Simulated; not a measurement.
# Band structure of 1T-PbI₂ monolayer

1T-PbI₂ monolayer; a = 4.550 Å in the plane. The plot shows bands taken from a PBE calculation by the program (a plane-wave cutoff of 420 eV and 12 × 12 × 1 k-points). Zero is the top of the valence band.

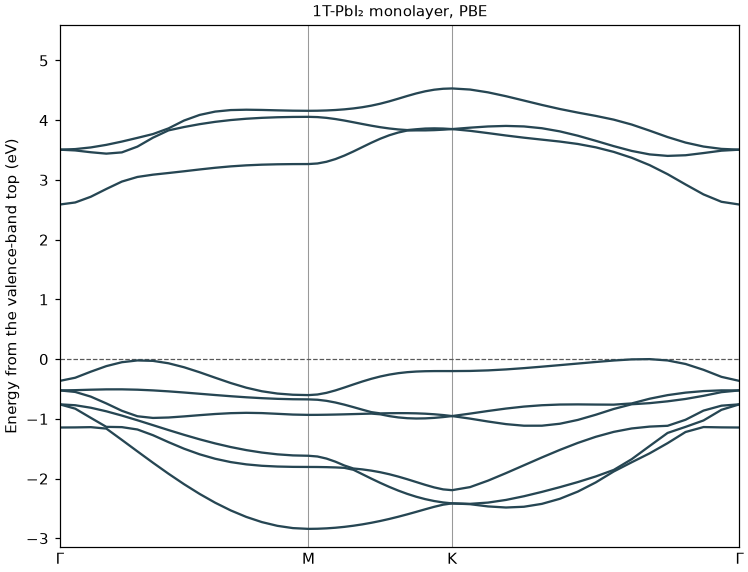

On the lines shown, the highest filled state is between Γ and K (about 31 % of the way from Γ), the lowest empty one at Γ. The gap between them is 2.59 eV and indirect; the smallest vertical gap is 2.93 eV, between Γ and M (about 13 % of the way from Γ). The uppermost set of filled bands, six in number, spans 2.8 eV on these lines. PBE as a rule gives too small a gap, so the measured one is probably larger. Spin–orbit coupling is left out.

| point | highest filled (eV) | lowest empty (eV) | difference (eV) |
| --- | --- | --- | --- |
| Γ | −0.36 | 2.59 | 2.95 |
| M | −0.60 | 3.27 | 3.87 |
| K | −0.20 | 3.85 | 4.05 |

Cost of the run (SCF, bands and DOS, PBE-D3(BJ), PbI2, 3 atoms, k-mesh 12×12×1, cutoff 420 eV): 26 s of wall time on 2 threads of Arm Neoverse V2, shared host.
